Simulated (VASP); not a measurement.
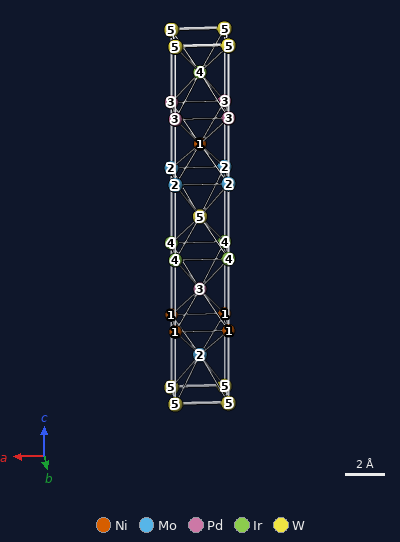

Fig. 1: The input geometry (ball-and-stick view of the cell 2 times as large as that of the calculation, set on its symmetry axes, seen at an oblique angle; atoms are numbered from 1 in the order of the input). Near neighbours in the crystal (not all of them lie inside the picture): Ni has 4 Mo at 2.60 Å, 4 Ni at 2.74 Å and 4 Pd at 2.67 Å; Mo has 4 Mo at 2.74 Å, 4 Ni at 2.60 Å and 4 W at 2.94 Å; Pd has 4 Ir at 2.83 Å, 4 Ni at 2.67 Å and 4 Pd at 2.74 Å; Ir has 4 Ir at 2.74 Å, 4 Pd at 2.83 Å and 4 W at 2.69 Å; W has 4 Ir at 2.69 Å, 4 Mo at 2.94 Å and 4 W at 2.74 Å.

# NiMoIrPdW: geometry relaxation (part 1 of 3)

- system: NiMoIrPdW (5 atoms in the cell)
- method: Kohn-Sham DFT of a periodic cell, PBE, VASP PAW PBE potentials, recommended (VASP 6.6.1)

The structure was built on a prototype by a generator; it need not be a known phase. The run did not end well.

**INCAR**
```
SYSTEM = NiMoIrPdW
  PREC = Accurate
  ENCUT = 600
  EDIFF = 1E-8
  ISMEAR = -1
  SIGMA = 0.05
  LREAL = .False.
  LASPH = .True.
  NELM = 100
  ALGO = Normal
  ISIF = 3
  LWAVE = .False.
  LCHARG = .False.
  ISPIN = 2
  MAGMOM = 1 1 0 0.6 0
  LORBIT = 11
  LMAXMIX = 4
  GGA = PE
  KPAR = 8
  IBRION = 2
  NSW = 40
  EDIFFG = -0.002
```

**KPOINTS**
```
regular mesh
0
Gamma
  13 13 13
  0 0 0
```

**POSCAR**
```
NiMoIrPdW
1.0
   -1.3700400000      1.3700400000      9.7164700000
    1.3700400000     -1.3700400000      9.7164700000
    1.3700400000      1.3700400000     -9.7164700000
Ni Mo Pd Ir W
1 1 1 1 1
Direct
    0.1986200000      0.1986200000      0.0000000000
    0.6092200000      0.6092200000      0.0000000000
    0.7931000000      0.7931000000      0.0000000000
    0.3994400000      0.3994400000      0.0000000000
    0.9956500000      0.9956500000      0.0000000000
```

Machine: 8 threads of Intel Xeon (Emerald Rapids), 128 GiB of memory available, shared host.

Launched with:
```bash
cat potpaw_PBE.64/Ni/POTCAR potpaw_PBE.64/Mo_sv/POTCAR potpaw_PBE.64/Pd/POTCAR potpaw_PBE.64/Ir/POTCAR potpaw_PBE.64/W_sv/POTCAR > POTCAR
mpirun -np 8 vasp_std > vasp.out
```

**OSZICAR**
```
N       E                     dE             d eps       ncg     rms          rms(c)
DAV:   1     0.689408728360E+03    0.68941E+03   -0.31108E+04 27488   0.205E+03
DAV:   2     0.564862857849E+01   -0.68376E+03   -0.66757E+03 27782   0.570E+02
DAV:   3    -0.442620289176E+02   -0.49911E+02   -0.46552E+02 31506   0.154E+02
DAV:   4    -0.471587362671E+02   -0.28967E+01   -0.27929E+01 36354   0.324E+01
DAV:   5    -0.472348407613E+02   -0.76104E-01   -0.75855E-01 35110   0.548E+00    0.334E+01
DAV:   6    -0.594183727480E+02   -0.12184E+02   -0.17063E+02 34255   0.164E+02    0.388E+01
DAV:   7    -0.445353993168E+02    0.14883E+02   -0.44037E+01 36021   0.594E+01    0.133E+01
DAV:   8    -0.537346698172E+02   -0.91993E+01   -0.40609E+01 40314   0.111E+02    0.453E+01
DAV:   9    -0.437836259384E+02    0.99510E+01   -0.61595E+01 41731   0.430E+01    0.610E+00
DAV:  10    -0.435863417719E+02    0.19728E+00   -0.17653E+00 35566   0.103E+01    0.385E+00
DAV:  11    -0.436176855205E+02   -0.31344E-01   -0.27317E-01 39291   0.408E+00    0.301E+00
DAV:  12    -0.436521765090E+02   -0.34491E-01   -0.26905E-01 40200   0.473E+00    0.340E+00
DAV:  13    -0.435639548850E+02    0.88222E-01   -0.19504E-01 40058   0.631E+00    0.125E+00
DAV:  14    -0.435601198285E+02    0.38351E-02   -0.26348E-02 40562   0.129E+00    0.938E-01
DAV:  15    -0.435603478329E+02   -0.22800E-03   -0.45782E-03 37613   0.589E-01    0.908E-01
DAV:  16    -0.435567786363E+02    0.35692E-02   -0.45308E-03 38911   0.934E-01    0.552E-01
DAV:  17    -0.435552784845E+02    0.15002E-02   -0.17929E-03 39250   0.499E-01    0.324E-01
DAV:  18    -0.435545704406E+02    0.70804E-03   -0.13418E-03 38967   0.418E-01    0.127E-01
DAV:  19    -0.435544612017E+02    0.10924E-03   -0.63400E-04 39485   0.273E-01    0.207E-02
DAV:  20    -0.435544667745E+02   -0.55728E-05   -0.36884E-05 35880   0.433E-02    0.238E-02
DAV:  21    -0.435544654297E+02    0.13448E-05   -0.21727E-06 37297   0.169E-02    0.165E-02
DAV:  22    -0.435544647876E+02    0.64207E-06   -0.12816E-06 36936   0.141E-02    0.101E-02
DAV:  23    -0.435544643208E+02    0.46679E-06   -0.24139E-06 38686   0.185E-02    0.134E-03
DAV:  24    -0.435544643585E+02   -0.37694E-07   -0.19324E-07 34556   0.310E-03    0.343E-04
DAV:  25    -0.435544643361E+02    0.22473E-07   -0.77693E-09 15847   0.109E-03    0.348E-04
DAV:  26    -0.435544643481E+02   -0.12051E-07   -0.52987E-09 15355   0.107E-03    0.113E-04
DAV:  27    -0.435544643476E+02    0.51477E-09   -0.87665E-10 15064   0.367E-04
   1 F= -.43554464E+02 E0= -.43537566E+02  d E =-.435545E+02  mag=     0.0000
       N       E                     dE             d eps       ncg     rms          rms(c)
DAV:   1    -0.435656633636E+02   -0.11199E-01   -0.33820E-01 27626   0.570E+00    0.120E+00
DAV:   2    -0.436153469637E+02   -0.49684E-01   -0.41009E-01 38970   0.796E+00    0.303E+00
DAV:   3    -0.435581064384E+02    0.57241E-01   -0.48702E-01 38932   0.774E+00    0.783E-01
DAV:   4    -0.435567816308E+02    0.13248E-02   -0.44639E-02 39078   0.256E+00    0.406E-01
DAV:   5    -0.435542274173E+02    0.25542E-02   -0.14042E-02 40204   0.107E+00    0.206E-01
DAV:   6    -0.435542134815E+02    0.13936E-04   -0.10709E-03 36748   0.212E-01    0.190E-01
DAV:   7    -0.435540529766E+02    0.16050E-03   -0.45787E-04 41097   0.249E-01    0.901E-02
DAV:   8    -0.435540424031E+02    0.10574E-04   -0.32949E-04 41324   0.171E-01    0.387E-02
DAV:   9    -0.435540140350E+02    0.28368E-04   -0.12192E-04 40234   0.863E-02    0.123E-02
DAV:  10    -0.435540136474E+02    0.38759E-06   -0.13515E-05 38571   0.367E-02    0.910E-03
DAV:  11    -0.435540132506E+02    0.39675E-06   -0.13529E-06 38608   0.131E-02    0.271E-03
DAV:  12    -0.435540132731E+02   -0.22481E-07   -0.16664E-07 39051   0.384E-03    0.169E-03
DAV:  13    -0.435540133374E+02   -0.64281E-07   -0.37483E-08 25089   0.182E-03    0.505E-04
DAV:  14    -0.435540133616E+02   -0.24213E-07   -0.10030E-08 15727   0.756E-04    0.820E-05
DAV:  15    -0.435540133589E+02    0.27021E-08   -0.22101E-09 14902   0.470E-04
   2 F= -.43554013E+02 E0= -.43537098E+02  d E =0.450989E-03  mag=     0.0000
       N       E                     dE             d eps       ncg     rms          rms(c)
DAV:   1    -0.435597112037E+02   -0.56978E-02   -0.14757E-01 27626   0.376E+00    0.807E-01
DAV:   2    -0.435796355632E+02   -0.19924E-01   -0.17963E-01 38698   0.534E+00    0.172E+00
DAV:   3    -0.435559575066E+02    0.23678E-01   -0.14661E-01 38826   0.545E+00    0.469E-01
DAV:   4    -0.435556871040E+02    0.27040E-03   -0.17693E-02 39027   0.162E+00    0.271E-01
DAV:   5    -0.435546417528E+02    0.10454E-02   -0.59319E-03 40591   0.716E-01    0.115E-01
DAV:   6    -0.435546608729E+02   -0.19120E-04   -0.37901E-04 37080   0.130E-01    0.103E-01
DAV:   7    -0.435546304097E+02    0.30463E-04   -0.14156E-04 40939   0.134E-01    0.567E-02
DAV:   8    -0.435546392406E+02   -0.88309E-05   -0.10479E-04 39482   0.827E-02    0.239E-02
DAV:   9    -0.435546295620E+02    0.96786E-05   -0.48430E-05 39640   0.533E-02    0.903E-03
DAV:  10    -0.435546291179E+02    0.44409E-06   -0.33987E-06 31584   0.133E-02    0.503E-03
DAV:  11    -0.435546291715E+02   -0.53520E-07   -0.40202E-07 36032   0.517E-03    0.151E-03
DAV:  12    -0.435546291221E+02    0.49349E-07   -0.25759E-08 17305   0.151E-03    0.605E-04
DAV:  13    -0.435546290860E+02    0.36071E-07   -0.11553E-08 16560   0.842E-04    0.234E-04
DAV:  14    -0.435546290824E+02    0.36080E-08   -0.21909E-09 14845   0.389E-04
   3 F= -.43554629E+02 E0= -.43537726E+02  d E =-.164735E-03  mag=     0.0000
       N       E                     dE             d eps       ncg     rms          rms(c)
DAV:   1    -0.435547867347E+02   -0.15765E-03   -0.24347E-02 27440   0.137E+00    0.153E-01
DAV:   2    -0.435559148094E+02   -0.11281E-02   -0.94988E-03 37212   0.120E+00    0.393E-01
DAV:   3    -0.435547469315E+02    0.11679E-02   -0.71295E-03 38838   0.113E+00    0.888E-02
DAV:   4    -0.435547435027E+02    0.34288E-05   -0.82123E-04 40898   0.311E-01    0.554E-02
DAV:   5    -0.435546938439E+02    0.49659E-04   -0.27804E-04 41605   0.141E-01    0.275E-02
DAV:   6    -0.435546939450E+02   -0.10108E-06   -0.20131E-05 37305   0.364E-02    0.250E-02
DAV:   7    -0.435546928075E+02    0.11375E-05   -0.74192E-06 40638   0.326E-02    0.144E-02
DAV:   8    -0.435546943310E+02   -0.15235E-05   -0.73991E-06 37505   0.166E-02    0.736E-03
DAV:   9    -0.435546936930E+02    0.63794E-06   -0.40074E-06 39154   0.155E-02    0.143E-03
DAV:  10    -0.435546936239E+02    0.69126E-07   -0.19262E-07 29340   0.356E-03    0.110E-03
DAV:  11    -0.435546936280E+02   -0.40682E-08   -0.19710E-08 18434   0.109E-03
   4 F= -.43554694E+02 E0= -.43537861E+02  d E =-.645455E-04  mag=    -0.0000
       N       E                     dE             d eps       ncg     rms          rms(c)
DAV:   1    -0.435546955739E+02   -0.19500E-05   -0.33778E-04 27446   0.161E-01    0.181E-02
DAV:   2    -0.435547113238E+02   -0.15750E-04   -0.13271E-04 37271   0.142E-01    0.469E-02
```

**Parts of OUTCAR**
```
SYSTEM = NiMoIrPdW
   PREC = Accurate
   ENCUT = 600
   EDIFF = 1E-8
   ISMEAR = -1
   LREAL = .False.
   LASPH = .True.
   NELM = 100
   ISIF = 3
   ISPIN = 2
   LORBIT = 11
   GGA = PE
   IBRION = 2
   NSW = 40
   EDIFFG = -0.002

 ion  position               nearest neighbor table
   1  0.199  0.199  0.000-   2 2.60   2 2.60   2 2.60   2 2.60   3 2.67   3 2.67   3 2.67   3 2.67

   2  0.609  0.609  0.000-   1 2.60   1 2.60   1 2.60   1 2.60   5 2.94   5 2.94   5 2.94   5 2.94

   3  0.793  0.793  0.000-   1 2.67   1 2.67   1 2.67   1 2.67   4 2.83   4 2.83   4 2.83   4 2.83

   4  0.399  0.399  0.000-   5 2.69   5 2.69   5 2.69   5 2.69   3 2.83   3 2.83   3 2.83   3 2.83

   5  0.996  0.996  0.000-   4 2.69   4 2.69   4 2.69   4 2.69   2 2.94   2 2.94   2 2.94   2 2.94

  LATTYP: Found a body centered tetragonal cell.
 ALAT       =     2.7400800000
 C/A-ratio  =     7.0921067998

  Lattice vectors:

 A1 = (  -1.3700400000,   1.3700400000,   9.7164700000)
 A2 = (   1.3700400000,  -1.3700400000,   9.7164700000)
 A3 = (   1.3700400000,   1.3700400000,  -9.7164700000)

Analysis of symmetry for initial positions (statically):
=====================================================================
 Subroutine PRICEL returns:
 Original cell was already a primitive cell.

 Routine SETGRP: Setting up the symmetry group for a
 body centered tetragonal supercell.

 Subroutine GETGRP returns: Found  8 space group operations
 (whereof  8 operations were pure point group operations)
 out of a pool of 16 trial point group operations.

The static configuration has the point symmetry C_4v.

Analysis of symmetry for dynamics (positions and initial velocities):
=====================================================================
 Subroutine PRICEL returns:
 Original cell was already a primitive cell.

 Routine SETGRP: Setting up the symmetry group for a
 body centered tetragonal supercell.

 Subroutine GETGRP returns: Found  8 space group operations
 (whereof  8 operations were pure point group operations)
 out of a pool of 16 trial point group operations.

The dynamic configuration has the point symmetry C_4v.

Analysis of structural, dynamic, and magnetic symmetry:
=====================================================================
 Subroutine PRICEL returns:
 Original cell was already a primitive cell.

 Routine SETGRP: Setting up the symmetry group for a
 body centered tetragonal supercell.

 Subroutine GETGRP returns: Found  8 space group operations
 (whereof  8 operations were pure point group operations)
 out of a pool of 16 trial point group operations.

The overall configuration has the point symmetry C_4v.

 Subroutine INISYM returns: Found  8 space group operations
 (whereof  8 operations are pure point group operations),
 and found     1 'primitive' translations

----------------------------------------------------------------------------------------

                                     Primitive cell

  volume of cell :      72.9516

  direct lattice vectors                    reciprocal lattice vectors
    -1.370040000  1.370040000  9.716470000     0.000000000  0.364952848  0.051459018
     1.370040000 -1.370040000  9.716470000     0.364952848  0.000000000  0.051459018
     1.370040000  1.370040000 -9.716470000     0.364952848  0.364952848  0.000000000

  length of vectors
     9.907765059  9.907765059  9.907765059     0.368562901  0.368562901  0.516121267

  position of ions in fractional coordinates (direct lattice)
     0.198620000  0.198620000  0.000000000
     0.609220000  0.609220000  0.000000000
     0.793100000  0.793100000  0.000000000
     0.399440000  0.399440000  0.000000000
     0.995650000  0.995650000  0.000000000

  ion indices of the primitive-cell ions
   primitive index   ion index
                 1           1
                 2           2
                 3           3
                 4           4
                 5           5

----------------------------------------------------------------------------------------

 KPOINTS: regular mesh

Automatic generation of k-mesh.
 Grid dimensions read from file:
 generate k-points for:   13   13   13

 Generating k-lattice:

  Cartesian coordinates                     Fractional coordinates (reciprocal lattice)
     0.000000000  0.028073296  0.003958386     0.076923077  0.000000000  0.000000000
     0.028073296  0.000000000  0.003958386     0.000000000  0.076923077  0.000000000
     0.028073296  0.028073296  0.000000000     0.000000000  0.000000000  0.076923077

  Length of vectors
     0.028350992  0.028350992  0.039701636

  Shift w.r.t. Gamma in fractional coordinates (k-lattice)
     0.000000000  0.000000000  0.000000000

 Subroutine IBZKPT returns following result:
 ===========================================

 Found    196 irreducible k-points:

 Following reciprocal coordinates:
            Coordinates               Weight
  0.000000  0.000000  0.000000      1.000000
  0.076923  0.000000  0.000000      8.000000
  0.153846  0.000000  0.000000      8.000000
  0.230769  0.000000 -0.000000      8.000000
  0.307692  0.000000  0.000000      8.000000
  0.384615 -0.000000  0.000000      8.000000
  0.461538 -0.000000  0.000000      8.000000
  0.076923  0.076923  0.000000      8.000000
  0.153846  0.076923  0.000000     16.000000
  0.230769  0.076923 -0.000000     16.000000
  0.307692  0.076923  0.000000     16.000000
  0.384615  0.076923 -0.000000     16.000000
  0.461538  0.076923  0.000000     16.000000
 -0.461538  0.076923 -0.000000     16.000000
 -0.384615  0.076923  0.000000     16.000000
 -0.307692  0.076923  0.000000     16.000000
 -0.230769  0.076923  0.000000     16.000000
 -0.153846  0.076923  0.000000     16.000000
 -0.076923  0.076923  0.000000      4.000000
  0.153846  0.153846  0.000000      8.000000
  0.230769  0.153846  0.000000     16.000000
  0.307692  0.153846  0.000000     16.000000
  0.384615  0.153846  0.000000     16.000000
  0.461538  0.153846  0.000000     16.000000
 [... further k-points ...]
```

Timing: the PBE phonon run behind this was stopped at its time limit after 1.8 h of wall time on 8 MPI ranks of Intel Xeon Platinum 8559C (Emerald Rapids). The machine was shared, so the time is rough.
